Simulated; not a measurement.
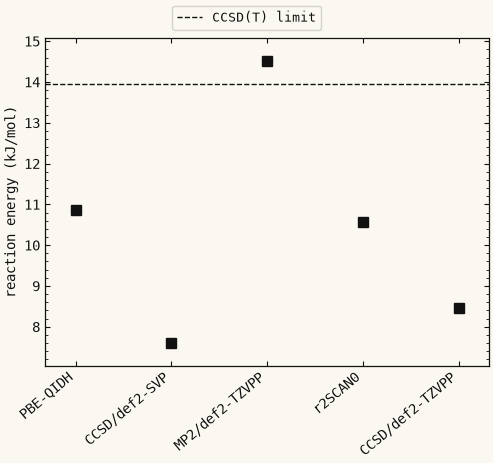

Electronic reaction energy of PH₃Te (P[TeH]) + SiNH₅ (N[SiH3]) → SiPNH₆ (N[SiH2]P) + H₂Te ([TeH2]) (SMILES in brackets) at several levels (functionals in def2-TZVPP unless a basis is named), isolated molecules at PBE0-D4 triple-zeta geometries, minima by their frequencies, no zero-point or thermal terms. The line is frozen-core CCSD(T) at the basis limit (MP2 extrapolated from triple and quadruple zeta, plus CCSD(T) less MP2 in a smaller set). PBE-QIDH holds a correlation term that converges slowly with the basis, so part of the distance to the limit is basis error. No dispersion term is added to PBE-QIDH. The distance of CCSD/def2-SVP, MP2/def2-TZVPP and CCSD/def2-TZVPP to the limit includes basis error. Core potentials past Kr. The limit lies 5.4 kJ/mol from CCSD(T)/def2-TZVPP, so the line itself is uncertain by a part of that.

> What do zero-point energy and temperature add?

Zero-point change −6.4 kJ/mol; at 298.15 K and 1 bar the CCSD(T) limit plus thermal terms gives an enthalpy of reaction of 9.5 and a free energy of 10.7 kJ/mol (harmonic PBE0-D4 modes, ideal gas).

> Give the values.

```tsv
level	kJ/mol	less CCSD(T) limit
PBE-QIDH	10.9	−3.1
CCSD/def2-SVP	7.6	−6.3
MP2/def2-TZVPP	14.5	0.6
r2SCAN0	10.6	−3.4
CCSD/def2-TZVPP	8.5	−5.5
CCSD(T) limit	13.9	0.0
```

Caveats: outer-core shells are correlated without core-valence functions, which makes the correlated values less sure; spin-orbit coupling is left out, and with Te it can shift these values.
